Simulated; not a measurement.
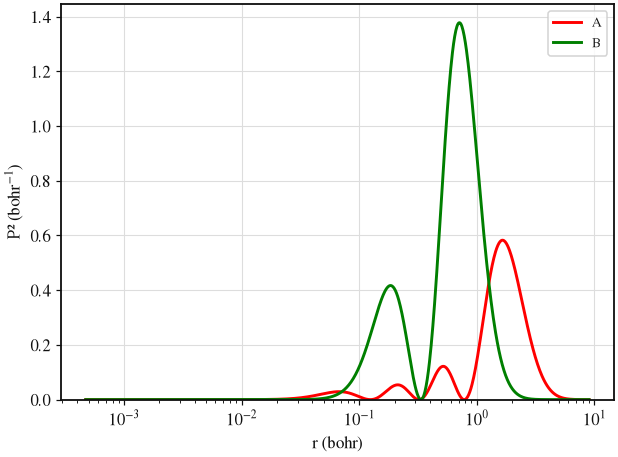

The Sg⁺ ion in the configuration [Rn] 5f14 6d3 7s2 (6d3/2: 3). Method: Dirac Kohn-Sham, BLYP, spin-unpolarised, spherical densities, finite nucleus; computed with the in-house radial solver.

The plot shows the radial probability densities P² (large components) of 6d3/2 and 5f7/2.

**Which curve belongs to which orbital?**

A is 6d3/2; B is 5f7/2. 5f7/2: outer maximum at 0.712 bohr, ⟨r⟩ = 0.877 bohr, 1 node, eigenvalue −35.7 eV; 6d3/2: outer maximum at 1.66 bohr, ⟨r⟩ = 2.10 bohr, 3 nodes, eigenvalue −12.3 eV.

The run behind this took 0.34 s on one thread (processor not recorded).
